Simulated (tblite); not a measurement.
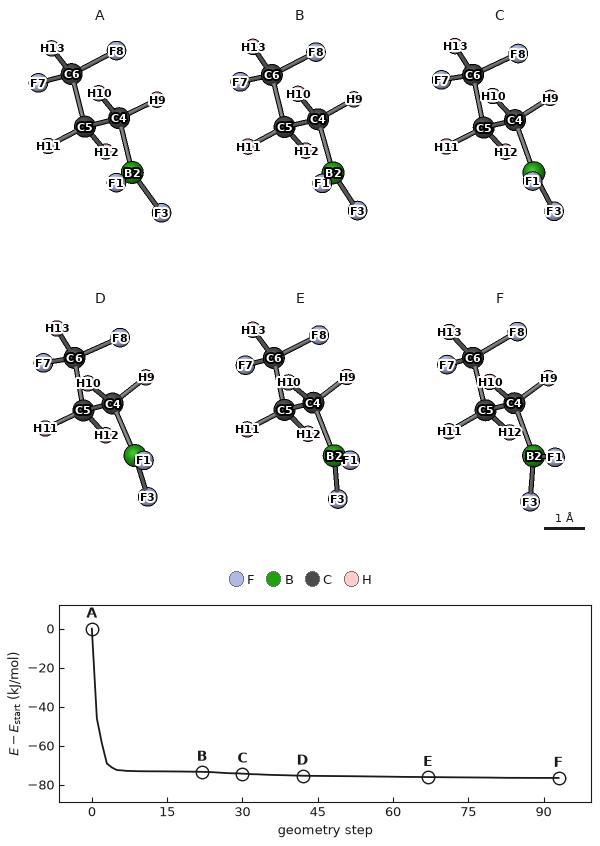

Frames of a relaxation of C3H5BF4, marked on the history of the run. Style: ball-and-stick. Shown from a free direction.

The calculation used GFN2-xTB geometry optimisation, gas phase (tblite). 

### Describe the path.

The energy falls by 76.5 kJ/mol in 93 geometry steps. The largest move after the best rigid fit is that of F1, 1.02 Å. Largest moves by element: F 1.02 Å, H 0.30 Å, C 0.14 Å, B 0.04 Å. Among the contacts that change: B2–F3 1.462 → 1.315 Å, F1–B2 1.448 → 1.315 Å, C6–F7 1.379 → 1.355 Å, C4–H9 1.114 → 1.095 Å. Bond angles that change, for instance: F1–B2–F3 118.6° → 114.2°, H9–C4–H10 109.7° → 105.5°, B2–C4–C5 110.6° → 114.4°. Groups turn about B2–C4 by about 55°. Cost: 0.48 s on 1 thread of Arm Neoverse V1 (shared host). From step 0 to 22: F1 moves most (0.18 Å), energy −73.4 kJ/mol. From step 22 to 30: F1 moves most (0.28 Å), energy −0.93 kJ/mol. From step 30 to 42: F1 moves most (0.30 Å), energy −1.05 kJ/mol. From step 42 to 67: F3 moves most (0.25 Å), energy −0.69 kJ/mol. From step 67 to 93: F3 moves most (0.26 Å), energy −0.45 kJ/mol.

| step | E − E(0), kJ/mol |
| --- | --- |
| 0 | 0.00 |
| 1 | -46.04 |
| 2 | -58.75 |
| 3 | -69.17 |
| 4 | -71.18 |
| 5 | -72.48 |
| 6 | -72.65 |
| 7 | -72.92 |
| 8 | -72.97 |
| 9 | -73.05 |
| 10 | -73.09 |
| 14 | -73.15 |
| 19 | -73.27 |
| 23 | -73.46 |
| 27 | -74.04 |
| 32 | -74.60 |
| 36 | -74.98 |
| 41 | -75.31 |
| 45 | -75.47 |
| 49 | -75.57 |
| 54 | -75.71 |
| 58 | -75.83 |
| 62 | -75.97 |
| 67 | -76.07 |
| 71 | -76.17 |
| 76 | -76.27 |
| 80 | -76.36 |
| 84 | -76.47 |
| 89 | -76.50 |
| 93 | -76.52 |
